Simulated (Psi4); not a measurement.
## Run report: C₂H₂, excited-state calculation

C₂H₂, computed with TDDFT (SVWN-RPA)/cc-pVDZ, RKS (Psi4 1.11).

The geometry was optimised with SVWN-RPA/cc-pVDZ (4 decimals).

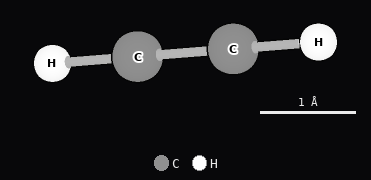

**Figure 1.** The structure (ball-and-stick view, seen at a tilt).

Input file (calc.py):
```python
import psi4
from rdkit import Chem

psi4.set_memory('1600 MB')
psi4.set_num_threads(1)
psi4.core.set_output_file('output.dat', False)

rd = Chem.SDMolSupplier('c2h2.sdf', removeHs=False, sanitize=False)[0]
xyz = rd.GetConformer().GetPositions()
atoms = '\n'.join(f'{a.GetSymbol()} {x:.4f} {y:.4f} {z:.4f}' for a, (x, y, z) in zip(rd.GetAtoms(), xyz))
m = psi4.geometry('0 1\n' + atoms + '')

psi4.set_options({
    'basis': 'cc-pVDZ',
    'save_jk': True,
})

from psi4.driver.procrouting.response.scf_response import tdscf_excitations
e, wfn = psi4.energy("SVWN", return_wfn=True)
states = tdscf_excitations(wfn, states=4, tda=False)
for k, s in enumerate(states, 1):
    print(f"root {k}: {s['EXCITATION ENERGY'] * 27.211386:.4f} eV  f = {s['OSCILLATOR STRENGTH (LEN)']:.4f}  {s['SYMMETRY']}")
print(f'SVWN energy: {e:.10f} Eh')
```

File c2h2.sdf:
```

     RDKit          3D

  4  3  0  0  0  0  0  0  0  0999 V2000
    0.1579   -0.5504    0.2035 C   0  0  0  0  0  0  0  0  0  0  0  0
   -0.1579    0.5504   -0.2035 C   0  0  0  0  0  0  0  0  0  0  0  0
    0.4390   -1.5303    0.5657 H   0  0  0  0  0  0  0  0  0  0  0  0
   -0.4390    1.5303   -0.5657 H   0  0  0  0  0  0  0  0  0  0  0  0
  2  1  3  0
  3  1  1  0
  4  2  1  0
M  END
$$$$
```

Launched with:
```bash
python calc.py
```

Output:
```
=> Loading Basis Set <=

    Name: CC-PVDZ
    Role: ORBITAL
    Keyword: BASIS

         ---------------------------------------------------------
                                   SCF
                              RKS Reference
                        1 Threads,   1525 MiB Core
         ---------------------------------------------------------

  ==> Geometry <==

    Molecular point group: ci
    Full point group: S2

    Geometry (in Angstrom), charge = 0, multiplicity = 1:

       Center              X                  Y                   Z               Mass
    ------------   -----------------  -----------------  -----------------  -----------------
         C            0.000000000000    -0.607688094338     0.000000000000    12.000000000000
         C            0.000000000000     0.607688094338     0.000000000000    12.000000000000
         H           -0.000015316060    -1.689543006629    -0.000092292588     1.007825032230
         H            0.000015316060     1.689543006629     0.000092292588     1.007825032230

  Running in ci symmetry.

  Rotational constants: A = 1575880911.77324  B =      1.15332  C =      1.15332 [cm^-1]
  Rotational constants: A = 47243721205578.17188  B =  34575.63930  C =  34575.63927 [MHz]
  Nuclear repulsion =   24.464993196893815

  Charge       = 0
  Multiplicity = 1
  Electrons    = 14
  Nalpha       = 7
  Nbeta        = 7

  ==> Algorithm <==

  SCF Algorithm Type is DF.
  DIIS enabled.
  MOM disabled.
  Fractional occupation disabled.
  Guess Type is SAD.
  Energy threshold   = 1.00e-06
  Density threshold  = 1.00e-06
  Integral threshold = 1.00e-12

  ==> Primary Basis <==

  Basis Set: CC-PVDZ
    Blend: CC-PVDZ
    Number of shells: 18
    Number of basis functions: 38
    Number of Cartesian functions: 40
    Spherical Harmonics?: true
    Max angular momentum: 2

  ==> DFT Potential <==

   => LibXC <=

    Version 7.1.2

   => Composite Functional: SVWN <=

    Slater exchange
    Vosko, Wilk & Nusair (VWN5_RPA)

    Deriv               =              1
    GGA                 =          FALSE
    Meta                =          FALSE

    Exchange Hybrid     =          FALSE
    MP2 Hybrid          =          FALSE

   => Exchange Functionals <=

    1.0000         XC_LDA_X

   => Correlation Functionals <=

    1.0000   XC_LDA_C_VWN_RPA

   => LibXC Density Thresholds  <==

    XC_LDA_C_VWN_RPA:  1.00E-15
    XC_LDA_X:  1.00E-15

   => Molecular Quadrature <=

    Radial Scheme          =       TREUTLER
    Pruning Scheme         =           NONE
    Nuclear Scheme         =       TREUTLER

    Blocking Scheme        =         OCTREE
    BS radius alpha        =              1
    Pruning alpha          =              1
    Radial Points          =             75
    Spherical Points       =            302
    Total Points           =          86934
    Total Blocks           =            704
    Max Points             =            254
    Max Functions          =             38
    Weights Tolerance      =       1.00E-15

   => Loading Basis Set <=

    Name: (CC-PVDZ AUX)
    Role: JKFIT
    Keyword: DF_BASIS_SCF

  ==> Integral Setup <==

  DFHelper Memory: AOs need 0.002 GiB; user supplied 1.094 GiB.
  SCF_SUBTYPE=INCORE selected. In-core MEM_DF algorithm will be used.
  Using in-core AOs.

  ==> MemDFJK: Density-Fitted J/K Matrices <==

    J tasked:                   Yes
    K tasked:                    No
    wK tasked:                   No
    Memory [MiB]:              1120
    Algorithm:                 Core
    Schwarz Cutoff:           1E-12
    Mask sparsity (%):       0.0000
    Fitting Condition:        1E-10

   => Auxiliary Basis Set <=

  Basis Set: (CC-PVDZ AUX)
    Blend: CC-PVDZ-JKFIT
    Number of shells: 66
    Number of basis functions: 186
    Number of Cartesian functions: 212
    Spherical Harmonics?: true
    Max angular momentum: 3

  Cached 100.0% of DFT collocation blocks in 0.023 [GiB].

  Minimum eigenvalue in the overlap matrix is 1.5167450731E-03.
  Reciprocal condition number of the overlap matrix is 3.5529567679E-04.
    Using symmetric orthogonalization.

  ==> Pre-Iterations <==

  SCF Guess: Superposition of Atomic Densities via on-the-fly atomic UHF (no occupation information).

   -------------------------
    Irrep   Nso     Nmo
   -------------------------
     Ag        19      19
     Au        19      19
   -------------------------
    Total      38      38
   -------------------------

  ==> Iterations <==

                           Total Energy        Delta E     RMS |[F,P]|

   @DF-RKS iter SAD:   -76.37392563011156   -7.63739e+01   0.00000e+00
   @DF-RKS iter   1:   -76.63932501005516   -2.65399e-01   2.14434e-02 ADIIS/DIIS
   @DF-RKS iter   2:   -76.55550339856276    8.38216e-02   2.64690e-02 ADIIS/DIIS
   @DF-RKS iter   3:   -76.85835957799021   -3.02856e-01   4.43687e-04 ADIIS/DIIS
   @DF-RKS iter   4:   -76.85844574584236   -8.61679e-05   9.51119e-05 DIIS
   @DF-RKS iter   5:   -76.85844987243925   -4.12660e-06   1.10160e-05 DIIS
   @DF-RKS iter   6:   -76.85844992957648   -5.71372e-08   1.32725e-06 DIIS
   @DF-RKS iter   7:   -76.85844993022847   -6.51994e-10   7.91004e-08 DIIS
  Energy and wave function converged.

  ==> Post-Iterations <==

   Electrons on quadrature grid:
      Ntotal   =   13.9999996685 ; deviation = -3.315e-07

    Orbital Energies [Eh]
    ---------------------

    Doubly Occupied:

       1Ag    -9.814579     1Au    -9.812760     2Ag    -0.688130
       2Au    -0.522556     3Ag    -0.455616     3Au    -0.275436
       4Au    -0.275436

    Virtual:

       4Ag    -0.020875     5Ag    -0.020875     5Au     0.036144
       6Ag     0.068916     6Au     0.266434     7Ag     0.297231
       7Au     0.400859     8Au     0.400859     8Ag     0.509841
       9Ag     0.509841     9Au     0.618573    10Ag     0.690402
      11Ag     0.819883    10Au     0.909757    11Au     0.909757
      12Ag     0.955051    13Ag     0.955051    12Au     0.962684
      13Au     1.186575    14Ag     1.294911    15Ag     1.294911
      14Au     1.329281    15Au     1.329281    16Au     1.686296
      17Au     1.686296    16Ag     1.779396    18Au     2.061135
      17Ag     2.270582    18Ag     2.270582    19Ag     2.758238
      19Au     3.183422

    Final Occupation by Irrep:
             Ag    Au
    DOCC [     3,    4 ]
    NA   [     3,    4 ]
    NB   [     3,    4 ]

  @DF-RKS Final Energy:   -76.85844993022847

   => Energetics <=

    Nuclear Repulsion Energy =             24.4649931968938148
    One-Electron Energy =                -151.3633225184167372
    Two-Electron Energy =                  61.0332724619735316
    DFT Exchange-Correlation Energy =     -10.9933930706790921
    Empirical Dispersion Energy =           0.0000000000000000
    VV10 Nonlocal Energy =                  0.0000000000000000
    Total Energy =                        -76.8584499302284740

Computation Completed

Properties will be evaluated at   0.000000,   0.000000,   0.000000 [a0]

Properties computed using the SCF density matrix

 Multipole Moments:

 ------------------------------------------------------------------------------------
     Multipole            Electronic (a.u.)      Nuclear  (a.u.)        Total (a.u.)
 ------------------------------------------------------------------------------------

 L = 1.  Multiply by 2.5417464519 to convert [e a0] to [Debye]
 Dipole X            :          0.0000000            0.0000000            0.0000000
 Dipole Y            :          0.0000000            0.0000000            0.0000000
 Dipole Z            :          0.0000000            0.0000000            0.0000000
 Magnitude           :                                                    0.0000000

 ------------------------------------------------------------------------------------

	total time  =          1 seconds =       0.02 minutes

******************************************************************************************
**********                               WARNING                                **********
**********       The names of excited state variables changed between 1.5       **********
**********     and 1.6. For a quick solution, remove the symmetry specifier     **********
**********   from the variable name. For full details, see 'Notes on Psivars'   **********
**********                        in the documentation.                         **********
******************************************************************************************

         ---------------------------------------------------------
                         TDSCF excitation energies
         ---------------------------------------------------------

  ==> Options <==

     Residual threshold  : 1.0000e-04
     Initial guess       : denominators
     Reference           : RHF
     Solver type         : RPA (Hamiltonian)

  ==> Requested Excitations <==

      2 singlet states with Ag symmetry
      2 singlet states with Au symmetry

  ==> Seeking the lowest 2 singlet states with Ag symmetry

                        Generalized Hamiltonian Solver

  ==> Options <==

    Max number of iterations        = 60
    Eigenvector tolerance           = 1.0000e-04
    Max number of expansion vectors = 400

  => Iterations <=
                              Max[D[value]]     Max[|R|]   # vectors
  HamiltonianSolver iter   1:   3.22506e-01  8.48123e-02      8
  HamiltonianSolver iter   2:   2.35340e-03  2.36871e-02     10
  HamiltonianSolver iter   3:   5.98263e-05  5.10058e-03     14
  HamiltonianSolver iter   4:   1.12895e-06  8.59753e-04     18
  HamiltonianSolver iter   5:   3.45201e-08  1.30171e-04     22
  HamiltonianSolver iter   6:   1.26908e-09  1.64852e-05     26      Converged

  ==> Seeking the lowest 2 singlet states with Au symmetry

                        Generalized Hamiltonian Solver

  ==> Options <==

    Max number of iterations        = 60
    Eigenvector tolerance           = 1.0000e-04
    Max number of expansion vectors = 400

  => Iterations <=
                              Max[D[value]]     Max[|R|]   # vectors
  HamiltonianSolver iter   1:   2.68764e-01  3.96699e-02      8
  HamiltonianSolver iter   2:   5.51458e-04  7.10762e-03      9
  HamiltonianSolver iter   3:   7.53504e-06  5.91294e-04     11
  HamiltonianSolver iter   4:   3.18671e-08  8.34553e-05     13      Converged

******************************************************************************************
**********                               WARNING                                **********
**********  Length-gauge rotatory strengths are **NOT** gauge-origin invariant  **********
******************************************************************************************

                                    Excitation Energy         Total Energy        Oscillator Strength             Rotatory Strength
     #   Sym: GS->ES (Trans)        au              eV              au          au (length)    au (velocity)    au (length)    au (velocity)
    ---- -------------------- --------------- --------------- --------------- --------------- --------------- --------------- ---------------
     1      Ag->Au (1 Au)      0.25456         6.92697        -76.60389        0.0000          0.0000          0.0000         -0.0000
     2      Ag->Au (1 Au)      0.26820         7.29823        -76.59024        0.0000          0.0000          0.0000         -0.0000
     3      Ag->Ag (1 Ag)      0.32009         8.71014        -76.53836        0.0000          0.0000          0.0000         -0.0000
     4      Ag->Ag (1 Ag)      0.32009         8.71014        -76.53836        0.0000          0.0000          0.0000         -0.0000

Contributing excitations and de-excitations
Only contributions with abs(coeff) > 1.00e-01 will be printed:

Excited State    1 (1 Au):   0.25456 au   178.99 nm f = 0.0000
  Sums of squares: Xssq =  1.000000e+00; Yssq =  8.982828e-14; Xssq - Yssq =  1.000000e+00
      3au  ->   5ag    -0.707107 (50.000%)
      4au  ->   4ag     0.707107 (50.000%)

Excited State    2 (1 Au):   0.26820 au   169.88 nm f = 0.0000
  Sums of squares: Xssq =  1.000816e+00; Yssq =  8.161651e-04; Xssq - Yssq =  1.000000e+00
      3au  ->   5ag     0.707255 (50.021%)
      4au  ->   4ag     0.707255 (50.021%)

Excited State    3 (1 Ag):   0.32009 au   142.34 nm f = 0.0000
  Sums of squares: Xssq =  1.000838e+00; Yssq =  8.379654e-04; Xssq - Yssq =  1.000000e+00
      4au  ->   5au     0.996707 (99.343%)

Excited State    4 (1 Ag):   0.32009 au   142.34 nm f = 0.0000
  Sums of squares: Xssq =  1.000838e+00; Yssq =  8.379654e-04; Xssq - Yssq =  1.000000e+00
      3au  ->   5au     0.996707 (99.343%)

******************************************************************************************
**********                               WARNING                                **********
**********       The names of excited state variables changed between 1.5       **********
**********     and 1.6. For a quick solution, remove the symmetry specifier     **********
**********   from the variable name. For full details, see 'Notes on Psivars'   **********
**********                        in the documentation.                         **********
******************************************************************************************
```

Standard output:
```
root 1: 6.9270 eV  f = 0.0000  Au
root 2: 7.2982 eV  f = 0.0000  Au
root 3: 8.7101 eV  f = 0.0000  Ag
root 4: 8.7101 eV  f = 0.0000  Ag
SVWN energy: -76.8584499302 Eh
```

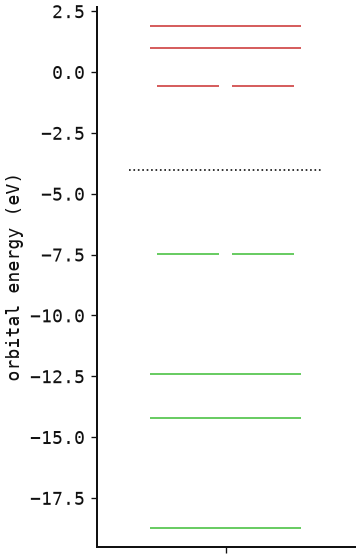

**Figure 2.** Orbital energies near the frontier; the dotted line parts filled from empty levels, and levels within 0.02 eV of each other stand side by side. Highest filled −7.50 eV, lowest empty −0.57 eV, 6.93 eV apart.

Results in brief:

```csv
quantity,value
outcome,converged
total energy,−76.858450 hartree
basis functions,38
HOMO,−7.49 eV
LUMO,−0.57 eV
dipole moment,0.00 D
lowest excitation,6.93 eV
hardware,"1 thread of AMD EPYC (Zen 4), 64 GiB of memory available, shared host"
wall time,4.8 s
peak memory,0.27 GiB
```
